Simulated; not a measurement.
# Ligand exchange: C3H7NO + Cd(CH3)(OH) → C3H6O2 + Cd(CH3)(NH2)

Species: C3H7NO (propionamide) `CCC(N)=O`, singlet; Cd(CH3)(OH), singlet; C3H6O2 (propionic acid) `CCC(=O)O`, singlet; Cd(CH3)(NH2), singlet. The partners trade NH2 for OH: C–NH2 and Cd–OH bonds give way to C–OH and Cd–NH2.

Shapes, held fixed at every level: PBE0-D4/def2-TZVP. Flexible molecules stand in one conformer, not always the lowest. Programs: an electronic-structure code. Electronic energies: no zero-point or thermal term.

```tsv
level	kind	ΔE (kJ/mol)	less CCSD(T)/def2-TZVPP
HF/def2-SVP	Hartree–Fock	+20.1	+3.8
BHLYP-D4/def2-TZVPP	global hybrid	+24.9	+8.6
PBE0-D4/def2-TZVPP	global hybrid	+22.4	+6.1
wB97M-V/def2-TZVPP	range-separated hybrid	+20.1	+3.8
MP2/def2-TZVPP	perturbation theory	+17.7	+1.4
CCSD(T)/def2-SVP	coupled cluster or CI	+11.5	-4.8
CCSD/def2-SVP	coupled cluster or CI	+13.0	-3.3
CCSD(T)/def2-TZVPP	coupled cluster or CI	+16.3	0.0
```

The highest level, CCSD(T)/def2-TZVPP, gives ΔE = +16.3 kJ/mol; the levels span +11.5 to +24.9. The column of differences is taken from that level and isn't an error. No measured value is set beside it here. For atoms past krypton def2 sets carry core potentials with scalar relativity. Outer-core shells of Cd are correlated in most correlated rows, in sets that cover them unevenly.

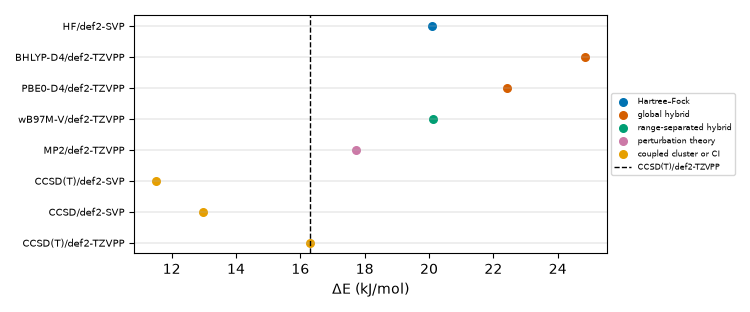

The values of the table, level by level.

Run times: 22 timed runs behind this (inputs of 7 to 12 atoms) took 1.1 s to 2.5 min of wall time each (median 4 s), on 4 threads of Arm Neoverse V1 or Arm Neoverse V2 (where recorded). Some hosts were shared with other jobs. The program was a development build.
